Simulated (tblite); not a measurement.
```xyz
26
charge 0, multiplicity 1
C    -2.7914    1.4470   -0.8915
C    -2.5332    0.2426   -0.4177
C    -1.6045   -0.7421   -1.0597
N    -0.4728   -1.0683   -0.2062
Si   -0.6424   -2.2216    1.0688
N     0.4754   -0.0351   -0.2249
C     1.8314   -0.4658   -0.5389
C     2.7296    0.6906   -0.0756
C     1.7788    1.6621    0.6434
C     0.5669    0.7967    0.9611
H    -2.3563    1.7941   -1.8144
H    -3.4493    2.1341   -0.3856
H    -2.9663   -0.0901    0.5172
H    -1.2160   -0.3347   -1.9975
H    -2.1414   -1.6721   -1.2672
H    -1.3755   -1.7570    2.2595
H    -1.3572   -3.3382    0.4562
H     0.7032   -2.6048    1.4948
H     2.0890   -1.3971   -0.0153
H     1.9010   -0.6526   -1.6132
H     3.4993    0.3279    0.6051
H     3.2247    1.1745   -0.9155
H     2.2240    2.0989    1.5352
H     1.4808    2.4661   -0.0287
H    -0.3558    1.3674    1.0807
H     0.7368    0.2002    1.8730
```

Work out the structure from the coordinates.

Formula C₇H₁₆N₂Si. As SMILES it reads `C=CCN([SiH3])N1CCCC1`. Independent rings (smallest set): 1 of 5 members. Among its groups: alkene, Si–H bond, Si–N bond. The point group is C1. Coordination, clear cases only: 2 C trigonal planar; 5 C tetrahedral; 1 Si tetrahedral; 1 N trigonal pyramidal.

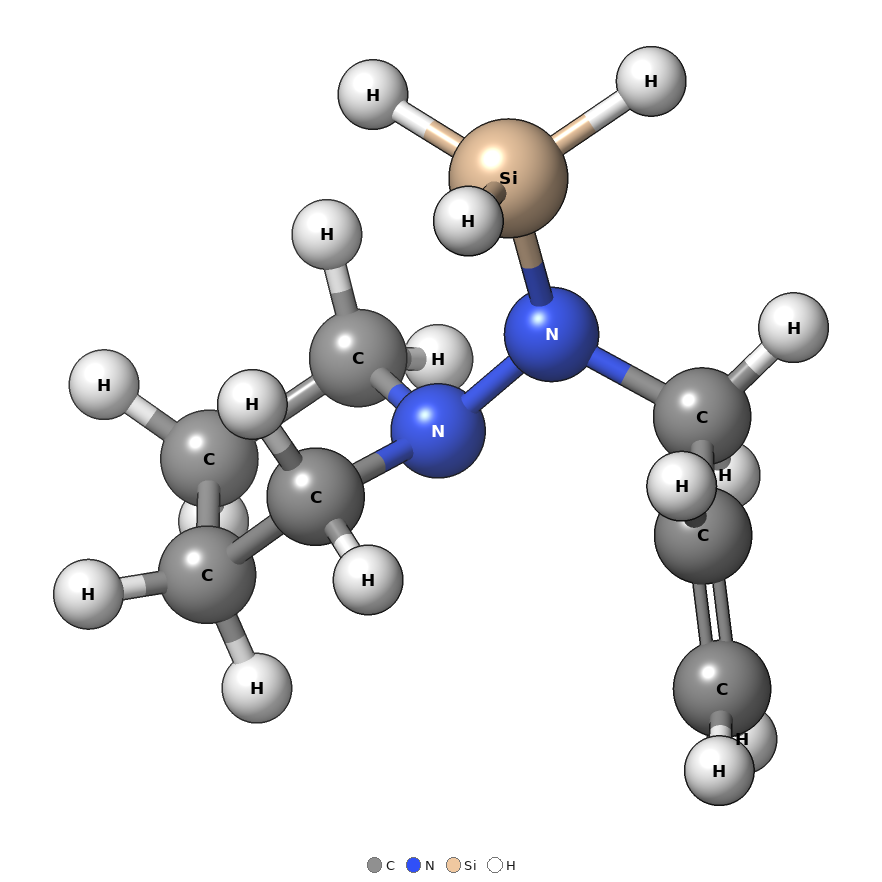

Source: calculation with tblite.

Cost: the GFN2-xTB harmonic vibrations run behind this (26 atoms in its input) took 1.2 s on one thread of Arm Neoverse V2, with a peak memory of 0.18 GiB. The host was shared with other jobs.
